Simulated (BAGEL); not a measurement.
# CH5BFO− (SMILES C[BH-](O)F) at RI-MP2/6-311+G(d,p) (density fitting with qzvpp-jkfit)

What is the energy change on altering one bond length of CH5BFO− at RI-MP2/6-311+G** (density fitting with qzvpp-jkfit)? 

Program for the calculation: BAGEL 1.2.2.

## (1) The system as given

CH5BFO− has 9 atoms, charge -1, and is taken as a singlet. SMILES: `C[BH-](O)F`. The coordinates come from a GFN2-xTB relaxation. This is one conformer, not always the lowest.

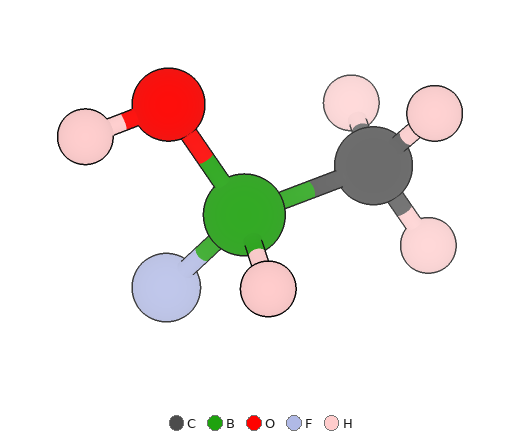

The structure, seen from a chosen angle (carbon dark grey, boron green, oxygen red, fluorine light blue, hydrogen pink).

## (2) A single-point energy at RI-MP2/6-311+G(d,p) (density fitting with qzvpp-jkfit)

Input file calc.json:

```json
{ "bagel" : [

{
  "title" : "molecule",
  "basis" : "6-311+gss.json",
  "df_basis" : "qzvpp-jkfit",
  "angstrom" : true,
  "geometry" : [
    { "atom" : "C", "xyz" : [   -0.514550,    0.758990,   -0.631140 ] },
    { "atom" : "B", "xyz" : [    0.277390,   -0.485140,    0.087140 ] },
    { "atom" : "O", "xyz" : [    0.819160,   -0.054490,    1.397570 ] },
    { "atom" : "F", "xyz" : [   -0.659630,   -1.585220,    0.327010 ] },
    { "atom" : "H", "xyz" : [   -0.967480,    0.449140,   -1.574770 ] },
    { "atom" : "H", "xyz" : [   -1.309970,    1.147560,    0.004940 ] },
    { "atom" : "H", "xyz" : [    0.166530,    1.583190,   -0.845590 ] },
    { "atom" : "H", "xyz" : [    1.164420,   -0.956320,   -0.640040 ] },
    { "atom" : "H", "xyz" : [    1.024130,   -0.857700,    1.874880 ] }
  ]
},
{
  "title" : "hf",
  "charge" : -1
},
{
  "title" : "mp2",
  "charge" : -1,
  "ncore" : 4
}

]}
```

The basis set 6-311+G** is read from a file made from the Basis Set Exchange's data (not shown).

Run with:

```
$ BAGEL_NUM_THREADS=1 BAGEL calc.json > calc.out
```

Log:

```text
* using 1 threads per process

  ===============================================================
  ===============================================================

  *** Geometry ***

  { "atom" : "C", "xyz" : [     -0.972359,      1.434283,     -1.192682 ] },
  { "atom" : "B", "xyz" : [      0.524191,     -0.916782,      0.164671 ] },
  { "atom" : "O", "xyz" : [      1.547988,     -0.102971,      2.641025 ] },
  { "atom" : "F", "xyz" : [     -1.246520,     -2.995632,      0.617959 ] },
  { "atom" : "H", "xyz" : [     -1.828272,      0.848752,     -2.975884 ] },
  { "atom" : "H", "xyz" : [     -2.475485,      2.168574,      0.009335 ] },
  { "atom" : "H", "xyz" : [      0.314696,      2.991796,     -1.597934 ] },
  { "atom" : "H", "xyz" : [      2.200435,     -1.807183,     -1.209500 ] },
  { "atom" : "H", "xyz" : [      1.935325,     -1.620818,      3.543010 ] },

  Number of auxiliary basis functions:      394

  Since a DF basis is specified, we compute 2- and 3-index integrals:
    o Being stored without compression. Storage requirement is 0.044 GB

  Number of basis functions:      118
  Number of electrons      :       33

    * METHOD: MOLECULE                             0.21

  *** RHF ***

  === Nuclear Repulsion ===
   116.8775406444

      * DIIS with orbital gradients will be used.

  === RHF iteration (6-311+gss.json) ===
      0       -239.46267190          0.03370777           0.06
      1       -239.75307307          0.02260983           0.06
      2       -239.93578572          0.00221532           0.05
      3       -239.93853426          0.00090247           0.06
      4       -239.93893897          0.00013839           0.06
      5       -239.93895746          0.00005493           0.06
      6       -239.93895931          0.00002676           0.06
      7       -239.93895982          0.00000464           0.06
      8       -239.93895983          0.00000220           0.06
      9       -239.93895983          0.00000068           0.06
     10       -239.93895983          0.00000028           0.06
     11       -239.93895983          0.00000008           0.06
     12       -239.93895983          0.00000004           0.06
     13       -239.93895983          0.00000001           0.06
     14       -239.93895983          0.00000000           0.06
    * SCF iteration converged.

    * Permanent dipole moment:
           (    0.137302,    -0.022008,    -0.198654) a.u.

    * METHOD: HF                                   1.02

  *** RHF ***

  === Nuclear Repulsion ===
   116.8775406444

      * DIIS with orbital gradients will be used.

  === RHF iteration (6-311+gss.json) ===
      0       -239.93895983          0.00000000           0.05
    * SCF iteration converged.

    * Permanent dipole moment:
           (    0.137301,    -0.022008,    -0.198654) a.u.

  === DF-MP2 calculation ===

    * freezing 4 orbitals
    * 3-index integral transformation done
    * assembly done

      MP2 correlation energy:   -0.6909104838      0.06

      MP2 total energy:       -240.6298703172

    * METHOD: MP2                                  0.20

  ===============================================================
```

Wall time 1.6 s (1 thread of Arm Neoverse V1, shared host); peak memory 0.13 GiB.

## (3) The distorted shape at the same level

Input file job.json:

```json
{ "bagel": [

{
  "title": "molecule",
  "basis": "6-311+gss.json",
  "df_basis": "qzvpp-jkfit",
  "angstrom": true,
  "geometry": [
    { "atom": "C", "xyz": [   -0.373966,    0.924038,   -0.667128 ] },
    { "atom": "B", "xyz": [    0.417974,   -0.320092,    0.051152 ] },
    { "atom": "O", "xyz": [    0.959744,    0.110558,    1.361582 ] },
    { "atom": "F", "xyz": [   -0.659630,   -1.585220,    0.327010 ] },
    { "atom": "H", "xyz": [   -0.826896,    0.614188,   -1.610758 ] },
    { "atom": "H", "xyz": [   -1.169386,    1.312608,   -0.031048 ] },
    { "atom": "H", "xyz": [    0.307114,    1.748238,   -0.881578 ] },
    { "atom": "H", "xyz": [    1.305004,   -0.791272,   -0.676028 ] },
    { "atom": "H", "xyz": [    1.164714,   -0.692652,    1.838892 ] }
  ]
},
{ "title": "hf", "charge": -1 },
{ "title": "mp2", "charge": -1, "ncore": 4 }

]}
```

The basis set 6-311+G** is read from a file made from the Basis Set Exchange's data (not shown).

Run with:

```
$ BAGEL_NUM_THREADS=1 BAGEL job.json > job.out
```

Log:

```text
* using 1 threads per process

  ===============================================================
  ===============================================================

  *** Geometry ***

  { "atom" : "C", "xyz" : [     -0.706693,      1.746179,     -1.260689 ] },
  { "atom" : "B", "xyz" : [      0.789856,     -0.604886,      0.096663 ] },
  { "atom" : "O", "xyz" : [      1.813653,      0.208924,      2.573017 ] },
  { "atom" : "F", "xyz" : [     -1.246520,     -2.995632,      0.617959 ] },
  { "atom" : "H", "xyz" : [     -1.562607,      1.160647,     -3.043891 ] },
  { "atom" : "H", "xyz" : [     -2.209819,      2.480470,     -0.058672 ] },
  { "atom" : "H", "xyz" : [      0.580361,      3.303691,     -1.665941 ] },
  { "atom" : "H", "xyz" : [      2.466100,     -1.495287,     -1.277508 ] },
  { "atom" : "H", "xyz" : [      2.200990,     -1.308923,      3.475002 ] },

  Number of auxiliary basis functions:      394

  Since a DF basis is specified, we compute 2- and 3-index integrals:
    o Being stored without compression. Storage requirement is 0.044 GB

  Number of basis functions:      118
  Number of electrons      :       33

    * METHOD: MOLECULE                             0.20

  *** RHF ***

  === Nuclear Repulsion ===
   112.3867576533

      * DIIS with orbital gradients will be used.

  === RHF iteration (6-311+gss.json) ===
      0       -239.42656683          0.03438174           0.06
      1       -239.71341444          0.02410521           0.05
      2       -239.92322828          0.00240815           0.06
      3       -239.92640576          0.00102220           0.06
      4       -239.92693377          0.00016303           0.06
      5       -239.92695605          0.00008449           0.05
      6       -239.92695981          0.00002912           0.05
      7       -239.92696071          0.00000545           0.06
      8       -239.92696073          0.00000296           0.05
      9       -239.92696074          0.00000085           0.05
     10       -239.92696074          0.00000033           0.06
     11       -239.92696074          0.00000012           0.05
     12       -239.92696074          0.00000006           0.05
     13       -239.92696074          0.00000002           0.05
     14       -239.92696074          0.00000001           0.06
    * SCF iteration converged.

    * Permanent dipole moment:
           (   -0.160080,    -0.398420,    -0.117352) a.u.

    * METHOD: HF                                   1.00

  *** RHF ***

  === Nuclear Repulsion ===
   112.3867576533

      * DIIS with orbital gradients will be used.

  === RHF iteration (6-311+gss.json) ===
      0       -239.92696074          0.00000000           0.05
    * SCF iteration converged.

    * Permanent dipole moment:
           (   -0.160080,    -0.398420,    -0.117352) a.u.

  === DF-MP2 calculation ===

    * freezing 4 orbitals
    * 3-index integral transformation done
    * assembly done

      MP2 correlation energy:   -0.6930919791      0.06

      MP2 total energy:       -240.6200527188

    * METHOD: MP2                                  0.19

  ===============================================================
```

Wall time 1.5 s (1 thread of Arm Neoverse V1, shared host); peak memory 0.13 GiB.

## (4) Results

Level: RI-MP2/6-311+G** (density fitting with qzvpp-jkfit), 4 core orbitals frozen.

| quantity | value |
| --- | --- |
| first shape: total energy | -240.62987 Eh |
| first shape: correlation energy (4 core orbitals frozen) | -690.9 mEh |
| distorted shape: total energy | -240.62005 Eh |
| distorted shape: correlation energy (4 core orbitals frozen) | -693.1 mEh |
| energy change with the B2–F4 bond stretched from 1.465 to 1.685 Å | 0.267 eV |

In words: With the B2–F4 bond stretched from 1.465 to 1.685 Å the energy rises by 0.27 eV (6.2 kcal/mol). The first shape isn't relaxed at this level, so the change isn't measured from a minimum.
